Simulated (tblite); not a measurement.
# AlHBrCl₂ (charge −1): geometry relaxation

The run: geometry relaxation of AlHBrCl₂, charge −1, SMILES [Cl][AlH-]([Cl])[Br]. Method and program: GFN2-xTB geometry optimisation, gas phase (tblite 0.8.0).

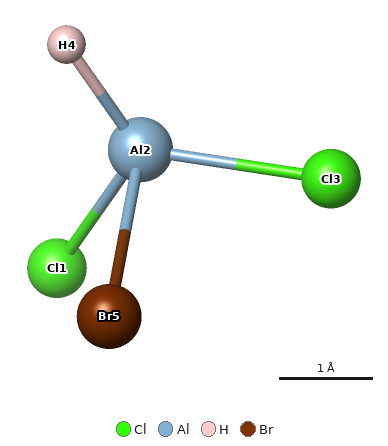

Figure 1. The input geometry (ball-and-stick view, seen at a tilt; atoms are numbered from 1 in the order of the input). Sticks mark near contacts.

## Input
```
{"job": {"kind": "relax", "xc": "GFN2-xTB", "basis": "xTB"}, "charge": -1, "multiplicity": 1}
Cl    -1.772200    -0.952000    -0.010400
Al    -0.006900     0.161500    -0.036300
Cl     1.837400    -0.912700     0.018800
H     -0.015600     1.732300    -0.060600
Br     0.102900    -0.114200     2.512800
```

The first line tells a small driver script what to run in tblite; the rest is the geometry in Å.

Run on 1 CPU thread, shared host.

Command:
```bash
OMP_NUM_THREADS=1 python <driver script> task.json out
```

## What the program printed
```
step      E/eV     max force
  0    -414.21778    2.896
  1    -414.38087    2.636
  2    -414.94417    0.891
  3    -415.03723    2.380
  4    -415.12377    1.318
  5    -415.22210    0.533
  6    -415.28817    0.396
  7    -415.29978    0.367
  8    -415.30884    0.276
  9    -415.31568    0.197
 10    -415.31837    0.168
 11    -415.31984    0.135
 12    -415.32160    0.126
 13    -415.32335    0.121
 14    -415.32528    0.153
 15    -415.32703    0.155
 16    -415.32823    0.105
 17    -415.32880    0.057
 18    -415.32900    0.042
 19    -415.32910    0.046
 20    -415.32926    0.061
 21    -415.32950    0.064
 22    -415.32975    0.046
 23    -415.32985    0.018
 24    -415.32987    0.003
```

## Trajectory as extended XYZ (Å, eV, eV/Å), 25 frames, from step=0 to step=24
```
5
Properties=species:S:1:pos:R:3:forces:R:3 step=0 energy=-414.21778
Cl   -1.7722   -0.9520   -0.0104   -0.1190   0.1160  -0.9830
Al   -0.0069    0.1615   -0.0363    0.5140  -0.5860   2.7890
Cl    1.8374   -0.9127    0.0188   -0.1600   0.2580  -1.2520
H    -0.0156    1.7323   -0.0606   -0.0170  -0.3660  -0.5910
Br    0.1029   -0.1142    2.5128   -0.2180   0.5790   0.0370
5
Properties=species:S:1:pos:R:3:forces:R:3 step=1 energy=-414.38087
Cl   -1.7739   -0.9503   -0.0244   -0.1030   0.1140  -0.9260
Al    0.0004    0.1532    0.0036    0.3620  -0.4390   2.5740
Cl    1.8352   -0.9091    0.0009   -0.0530   0.1890  -1.1700
H    -0.0159    1.7271   -0.0690   -0.0090  -0.4140  -0.5340
Br    0.0998   -0.1060    2.5133   -0.1970   0.5510   0.0560
5
Properties=species:S:1:pos:R:3:forces:R:3 step=2 energy=-414.94417
Cl   -1.7817   -0.9417   -0.0945    0.1260   0.1820  -0.6040
Al    0.0282    0.1196    0.1988   -0.2600   0.0580   0.8500
Cl    1.8308   -0.8946   -0.0878    0.1960   0.0060  -0.8110
H    -0.0166    1.6959   -0.1096    0.0300  -0.6210  -0.2010
Br    0.0849   -0.0642    2.5175   -0.0920   0.3750   0.7660
5
Properties=species:S:1:pos:R:3:forces:R:3 step=3 energy=-415.03723
Cl   -1.7838   -0.9316   -0.1552    0.3880   0.2620  -0.2750
Al    0.0406    0.0985    0.3475   -0.3980   0.1780  -1.7610
Cl    1.8324   -0.8848   -0.1658   -0.0300   0.0820  -0.4540
H    -0.0164    1.6606   -0.1411    0.0550  -0.7220   0.1190
Br    0.0728   -0.0278    2.5390   -0.0160   0.2000   2.3720
5
Properties=species:S:1:pos:R:3:forces:R:3 step=4 energy=-415.12377
Cl   -1.7792   -0.9297   -0.1518    0.3030   0.2240  -0.3180
Al    0.0340    0.1033    0.3127   -0.2690   0.0560  -0.5550
Cl    1.8326   -0.8853   -0.1626   -0.0480   0.0940  -0.4610
H    -0.0158    1.6560   -0.1363    0.0420  -0.6170   0.0390
Br    0.0740   -0.0294    2.5623   -0.0290   0.2430   1.2950
5
Properties=species:S:1:pos:R:3:forces:R:3 step=5 energy=-415.22210
Cl   -1.7685   -0.9189   -0.1791    0.2540   0.1750  -0.2280
Al    0.0271    0.1004    0.3239   -0.0590  -0.1170  -0.0260
Cl    1.8314   -0.8793   -0.1998   -0.2030   0.1530  -0.2850
H    -0.0142    1.6243   -0.1430    0.0310  -0.4320   0.0550
Br    0.0698   -0.0115    2.6222   -0.0220   0.2210   0.4840
5
Properties=species:S:1:pos:R:3:forces:R:3 step=6 energy=-415.28817
Cl   -1.7517   -0.9012   -0.2263    0.2060   0.1050  -0.0750
Al    0.0224    0.0889    0.3645    0.1270  -0.2570   0.1390
Cl    1.8244   -0.8667   -0.2626   -0.3470   0.1870  -0.0360
H    -0.0117    1.5734   -0.1554    0.0240  -0.1970   0.1210
Br    0.0621    0.0206    2.7040   -0.0110   0.1610  -0.1500
5
Properties=species:S:1:pos:R:3:forces:R:3 step=7 energy=-415.29978
Cl   -1.7433   -0.8936   -0.2449    0.1800   0.0710  -0.0210
Al    0.0238    0.0801    0.3848    0.1290  -0.2310   0.0870
Cl    1.8166   -0.8593   -0.2862   -0.3290   0.1600   0.0330
H    -0.0105    1.5529   -0.1587    0.0250  -0.1320   0.1570
Br    0.0590    0.0348    2.7294   -0.0050   0.1330  -0.2560
5
Properties=species:S:1:pos:R:3:forces:R:3 step=8 energy=-415.30884
Cl   -1.7337   -0.8867   -0.2593    0.1320   0.0260   0.0090
Al    0.0274    0.0692    0.4020    0.0720  -0.1380   0.0090
Cl    1.8046   -0.8508   -0.3033   -0.2310   0.0930   0.0510
H    -0.0092    1.5353   -0.1581    0.0270  -0.0890   0.1850
Br    0.0565    0.0480    2.7429    0.0000   0.1080  -0.2540
5
Properties=species:S:1:pos:R:3:forces:R:3 step=9 energy=-415.31568
Cl   -1.7241   -0.8819   -0.2670    0.0570  -0.0260   0.0060
Al    0.0318    0.0585    0.4120   -0.0270  -0.0070  -0.0460
Cl    1.7904   -0.8429   -0.3111   -0.0620  -0.0040   0.0130
H    -0.0077    1.5225   -0.1524    0.0280  -0.0530   0.1880
Br    0.0551    0.0587    2.7429    0.0050   0.0900  -0.1600
5
Properties=species:S:1:pos:R:3:forces:R:3 step=10 energy=-415.31837
Cl   -1.7198   -0.8814   -0.2664    0.0000  -0.0560  -0.0200
Al    0.0333    0.0547    0.4108   -0.0790   0.0580  -0.0440
Cl    1.7834   -0.8404   -0.3092    0.0480  -0.0610  -0.0370
H    -0.0066    1.5196   -0.1451    0.0250  -0.0260   0.1640
Br    0.0553    0.0625    2.7342    0.0050   0.0840  -0.0640
5
Properties=species:S:1:pos:R:3:forces:R:3 step=11 energy=-415.31984
Cl   -1.7185   -0.8829   -0.2644   -0.0330  -0.0680  -0.0420
Al    0.0324    0.0547    0.4067   -0.0740   0.0590  -0.0250
Cl    1.7815   -0.8410   -0.3062    0.0820  -0.0760  -0.0620
H    -0.0058    1.5198   -0.1380    0.0210   0.0030   0.1330
Br    0.0559    0.0643    2.7262    0.0040   0.0820  -0.0050
5
Properties=species:S:1:pos:R:3:forces:R:3 step=12 energy=-415.32160
Cl   -1.7176   -0.8861   -0.2633   -0.0600  -0.0760  -0.0630
Al    0.0298    0.0558    0.4015   -0.0320   0.0150   0.0010
Cl    1.7811   -0.8433   -0.3046    0.0760  -0.0710  -0.0720
H    -0.0043    1.5200   -0.1272    0.0140   0.0550   0.0860
Br    0.0566    0.0684    2.7178    0.0020   0.0770   0.0490
5
Properties=species:S:1:pos:R:3:forces:R:3 step=13 energy=-415.32335
Cl   -1.7170   -0.8902   -0.2657   -0.0670  -0.0740  -0.0690
Al    0.0268    0.0563    0.3987    0.0250  -0.0510   0.0140
Cl    1.7814   -0.8463   -0.3072    0.0370  -0.0510  -0.0610
H    -0.0024    1.5191   -0.1146    0.0060   0.1110   0.0390
Br    0.0569    0.0759    2.7131   -0.0010   0.0650   0.0770
5
Properties=species:S:1:pos:R:3:forces:R:3 step=14 energy=-415.32528
Cl   -1.7166   -0.8954   -0.2725   -0.0480  -0.0600  -0.0560
Al    0.0239    0.0547    0.3990    0.0750  -0.1130   0.0070
Cl    1.7814   -0.8499   -0.3148   -0.0210  -0.0240  -0.0320
H     0.0001    1.5176   -0.0997   -0.0030   0.1530   0.0000
Br    0.0568    0.0879    2.7124   -0.0020   0.0440   0.0810
5
Properties=species:S:1:pos:R:3:forces:R:3 step=15 energy=-415.32703
Cl   -1.7165   -0.9010   -0.2818   -0.0090  -0.0380  -0.0280
Al    0.0226    0.0504    0.4016    0.0890  -0.1260  -0.0140
Cl    1.7807   -0.8533   -0.3250   -0.0670  -0.0040   0.0000
H     0.0025    1.5173   -0.0859   -0.0090   0.1490  -0.0190
Br    0.0563    0.1015    2.7154   -0.0030   0.0190   0.0610
5
Properties=species:S:1:pos:R:3:forces:R:3 step=16 energy=-415.32823
Cl   -1.7165   -0.9055   -0.2894    0.0280  -0.0170  -0.0030
Al    0.0232    0.0451    0.4040    0.0650  -0.0780  -0.0270
Cl    1.7790   -0.8559   -0.3328   -0.0770  -0.0010   0.0160
H     0.0040    1.5194   -0.0767   -0.0120   0.0970  -0.0170
Br    0.0558    0.1117    2.7192   -0.0040  -0.0010   0.0300
5
Properties=species:S:1:pos:R:3:forces:R:3 step=17 energy=-415.32880
Cl   -1.7163   -0.9079   -0.2921    0.0430  -0.0080   0.0070
Al    0.0248    0.0416    0.4042    0.0250  -0.0110  -0.0200
Cl    1.7771   -0.8571   -0.3351   -0.0550  -0.0120   0.0110
H     0.0043    1.5229   -0.0735   -0.0100   0.0400  -0.0060
Br    0.0556    0.1155    2.7208   -0.0030  -0.0090   0.0080
5
Properties=species:S:1:pos:R:3:forces:R:3 step=18 energy=-415.32900
Cl   -1.7157   -0.9088   -0.2916    0.0410  -0.0080   0.0040
Al    0.0258    0.0407    0.4029    0.0000   0.0300  -0.0030
Cl    1.7757   -0.8578   -0.3342   -0.0290  -0.0230  -0.0020
H     0.0041    1.5256   -0.0733   -0.0090   0.0100   0.0000
Br    0.0557    0.1152    2.7205   -0.0030  -0.0090   0.0010
5
Properties=species:S:1:pos:R:3:forces:R:3 step=19 energy=-415.32910
Cl   -1.7148   -0.9094   -0.2908    0.0340  -0.0100  -0.0010
Al    0.0263    0.0411    0.4017   -0.0090   0.0440   0.0100
Cl    1.7746   -0.8586   -0.3331   -0.0140  -0.0270  -0.0100
H     0.0037    1.5274   -0.0732   -0.0070   0.0000   0.0010
Br    0.0557    0.1144    2.7198   -0.0030  -0.0070  -0.0010
5
Properties=species:S:1:pos:R:3:forces:R:3 step=20 energy=-415.32926
Cl   -1.7127   -0.9107   -0.2900    0.0220  -0.0110  -0.0070
Al    0.0267    0.0425    0.4003   -0.0150   0.0530   0.0260
Cl    1.7727   -0.8605   -0.3322    0.0010  -0.0290  -0.0180
H     0.0032    1.5299   -0.0727   -0.0060  -0.0080  -0.0010
Br    0.0557    0.1137    2.7189   -0.0020  -0.0050  -0.0010
5
Properties=species:S:1:pos:R:3:forces:R:3 step=21 energy=-415.32950
Cl   -1.7085   -0.9131   -0.2900    0.0050  -0.0120  -0.0130
Al    0.0271    0.0453    0.3996   -0.0150   0.0490   0.0390
Cl    1.7693   -0.8641   -0.3325    0.0140  -0.0240  -0.0220
H     0.0023    1.5333   -0.0713   -0.0030  -0.0120  -0.0030
Br    0.0554    0.1136    2.7185   -0.0010  -0.0020  -0.0020
5
Properties=species:S:1:pos:R:3:forces:R:3 step=22 energy=-415.32975
Cl   -1.7031   -0.9161   -0.2916   -0.0070  -0.0080  -0.0130
Al    0.0275    0.0488    0.4006   -0.0080   0.0290   0.0350
Cl    1.7650   -0.8687   -0.3348    0.0160  -0.0120  -0.0160
H     0.0013    1.5363   -0.0693    0.0000  -0.0090  -0.0040
Br    0.0549    0.1147    2.7194    0.0000   0.0010  -0.0020
5
Properties=species:S:1:pos:R:3:forces:R:3 step=23 energy=-415.32985
Cl   -1.7002   -0.9176   -0.2937   -0.0070  -0.0040  -0.0070
Al    0.0277    0.0506    0.4028   -0.0020   0.0070   0.0160
Cl    1.7627   -0.8710   -0.3376    0.0070  -0.0020  -0.0050
H     0.0009    1.5369   -0.0683    0.0010  -0.0030  -0.0030
Br    0.0545    0.1161    2.7211    0.0010   0.0010  -0.0010
5
Properties=species:S:1:pos:R:3:forces:R:3 step=24 energy=-415.32987
Cl   -1.7001   -0.9176   -0.2946   -0.0020  -0.0010  -0.0020
Al    0.0277    0.0506    0.4041   -0.0010   0.0000   0.0030
Cl    1.7627   -0.8710   -0.3387    0.0000   0.0010   0.0000
H     0.0009    1.5362   -0.0684    0.0010   0.0000  -0.0010
Br    0.0543    0.1167    2.7219    0.0010   0.0000   0.0000
```

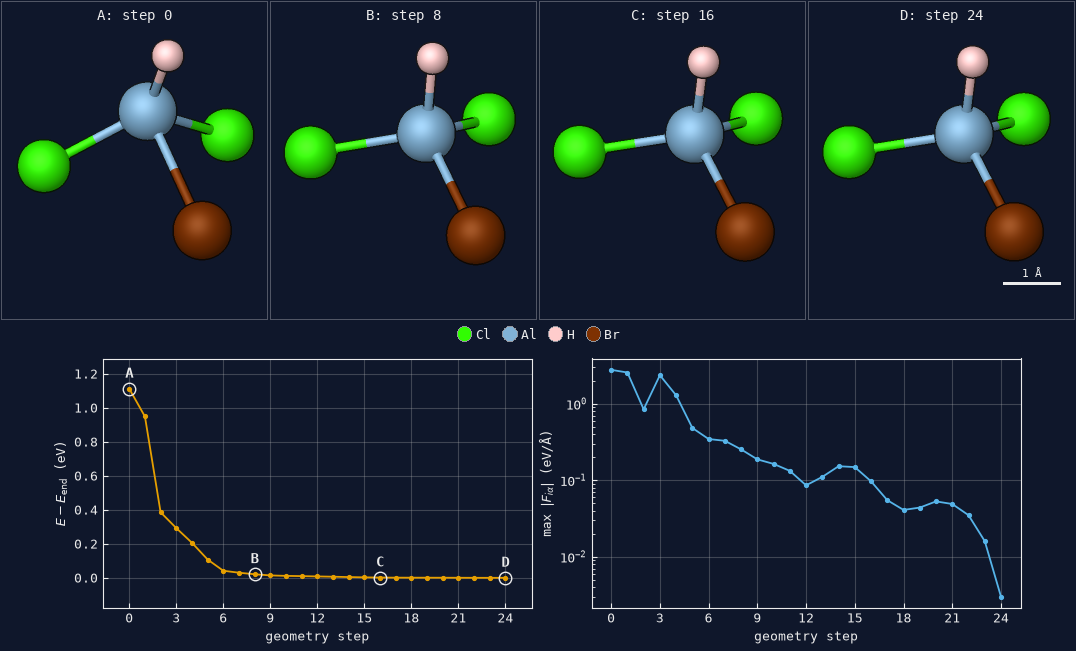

Figure 2. Frames of the relaxation (ball-and-stick view, seen at a tilt) above the curves, on which the letters mark them (steps are counted from 0).

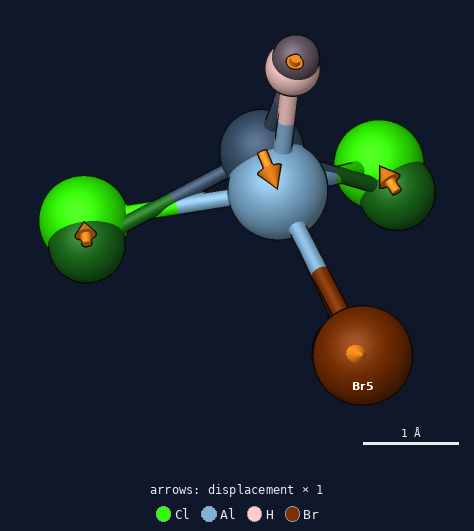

Figure 3. Start (faint) and end (solid) with the displacements as orange arrows, at true length (ball-and-stick view, seen at a tilt). The two geometries are laid on each other by the best rigid fit. After 24 geometry steps the energy has fallen by 1.112 eV. Largest force component: 2.8 eV/Å at the start, 0.003 eV/Å at the end. The atom that moves furthest after the best rigid fit is Al2 (0.46 Å). By element the largest moves are Al 0.46 Å, Cl 0.36 Å, Br 0.32 Å, H 0.20 Å. Among the contacts that change: Al2–Br5 2.566 → 2.319 Å, Al2–Cl3 2.135 → 2.100 Å, Cl1–Al2 2.087 → 2.100 Å, Al2–H4 1.571 → 1.559 Å. Among the angles that change: Cl3–Al2–Br5 83.3° → 110.9°, Cl1–Al2–Br5 88.1° → 110.8°, Cl1–Al2–H4 121.9° → 108.9°. (Atoms are counted from 1 in the order of the input.)

## Key numbers

| quantity | value |
| --- | --- |
| outcome | converged |
| total energy | −415.3299 eV |
| peak memory | 0.33 GiB |

The GFN2-xTB geometry optimisation behind this (5 atoms in its input) took 0.4 s of wall time on one thread of Intel Xeon Platinum 8259CL. The machine was shared with other jobs.
